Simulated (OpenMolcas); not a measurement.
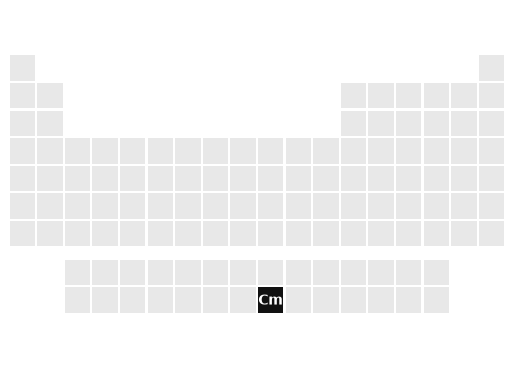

*The place of curium in the periodic table.*

Multiconfigurational calculation, with input and output: Cm⁵⁺

Cm⁵⁺. Level asked for: state-averaged CASSCF, active space 5 electrons in the shell 5f, basis ANO-RCC-VQZP, X2C scalar Hamiltonian, spin-orbit coupling by RASSI with atomic mean-field integrals (OpenMolcas).

Input file:
```
&GATEWAY
Coord
1

Cm 0.0 0.0 0.0
Basis=ANO-RCC-VQZP
Group=XYZ
NoMove
AngMom=0.0 0.0 0.0
AMFI
RX2C
&SEWARD
&RASSCF
FileOrb=start.orb
Symmetry=1
Spin=6
nActEl=5 0 0
Inactive=21 22
Ras2=0 7
CIRoot=21 21 1
SDav=21
CIMx=300
Iter=64 100
PrWF=0.3
OrbListing=Nothing
MaxOrb=0
Atom
>>> COPY $Project.JobIph JOB001
```

The file start.orb holds starting orbitals from an earlier step.

Hardware: 1 thread of Arm Neoverse V1, 24 GiB of memory available, shared host.

Launched with:
```bash
OMP_NUM_THREADS=1 MOLCAS_MEM=2252 MOLCAS_PROJECT=a pymolcas a.inp > a.log  # once for each step of the input, in one work folder
```

Output (extracts):
```
--- SEWARD ---
Basis set label: CM.ANO-RCC...10S9P7D5F3G2H.

      Electronic valence basis set:
      ------------------
      Associated Effective Charge  96.000000 au
      Associated Actual Charge     96.000000 au
      Nuclear Model: Point charge

      Shell  nPrim  nBasis  Cartesian Spherical Contaminant
         s      26      10        X
         p      23       9        X
         d      17       7                 X
         f      13       5                 X
         g       5       3                 X
         h       3       2                 X
RX2C
                  Relativistic X2C integrals
                  Atomic mean-field integrals
--- RASSCF ---
Wave function specifications:
      -----------------------------

      Number of closed shell electrons          86
      Number of electrons in active shells       5
      Max number of holes in RAS1 space          0
      Max nr of electrons in RAS3 space          0
      Number of inactive orbitals               43
      Number of active orbitals                  7
      Number of secondary orbitals             106
      Spin quantum number                      2.5
      State symmetry                             1
Orbital specifications:
      -----------------------

      Symmetry species                           1   2
                                                ag  au
      Frozen orbitals                            0   0
      Inactive orbitals                         21  22
      Active orbitals                            0   7
      RAS1 orbitals                              0   0
      RAS2 orbitals                              0   7
      RAS3 orbitals                              0   0
      Secondary orbitals                        51  55
      Deleted orbitals                           0   0
      Number of basis functions                 72  84
      Number of CSFs                             0
      Number of root(s) required                21
 ************ ERROR ***********
  You can't ask for more roots
  than there are configurations
 ******************************
--- Stop Module: rasscf at  /rc=_RC_INPUT_ERROR_ ---
.####################.
.# User input error #.
.####################.
```

What the run reported:

| quantity | value |
| --- | --- |
| outcome | refused by the program |

What went wrong:

This input holds a deliberate fault: wrong symmetry. The program refused the input: “You can't ask for more roots”. To bear in mind: RASSCF multiplicity 6: _RC_INPUT_ERROR_.

Run time: the OpenMolcas run behind this lasted 0.37 s of wall time on one thread of Arm Neoverse V1. The machine was shared with other jobs.
